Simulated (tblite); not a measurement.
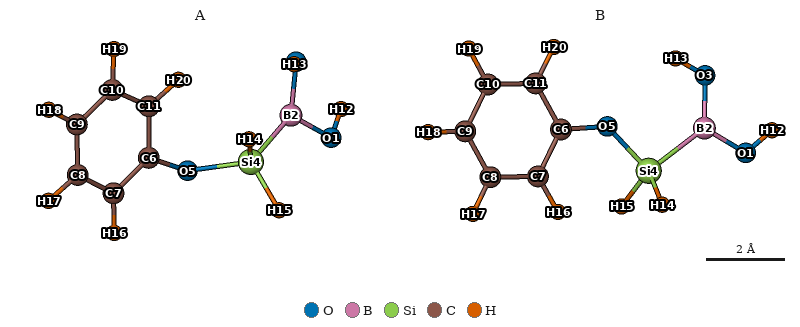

Two geometries of C₆H₉BO₃Si, drawn at one scale. One is the start of a relaxation, the other its converged end. The picture is a ball-and-stick view, seen at a tilt.

All numbers below come from GFN2-xTB geometry optimisation, gas phase in tblite. 

Which geometry has the lower energy?

Structure B is the relaxed one. Over 229 geometry steps the energy falls by 1.691 eV. The atom that moves furthest after the best rigid fit is H15 (2.03 Å). By element the largest moves are H 2.03 Å, O 1.48 Å, C 0.94 Å, B 0.48 Å, Si 0.38 Å. Some distances before and after: O1–B2 1.484 → 1.350 Å, B2–O3 1.468 → 1.362 Å, Si4–O5 1.746 → 1.649 Å, O3–H13 1.007 → 0.956 Å. Among the angles between lasting bonds that change: Si4–O5–C6 115.1° → 132.6°, B2–Si4–O5 113.7° → 101.9°, B2–O3–H13 105.0° → 115.7°. Among other motions, torsion angles change about O5–C6 by about 120°, Si4–O5 by about 55°, B2–O3 by about 40°.

Cost: the GFN2-xTB geometry optimisation behind this (20 atoms in its input) needed 3.8 s of wall time on one thread of Arm Neoverse N1, with a peak memory of 0.18 GiB. The host was shared with other jobs, which can slow a run.
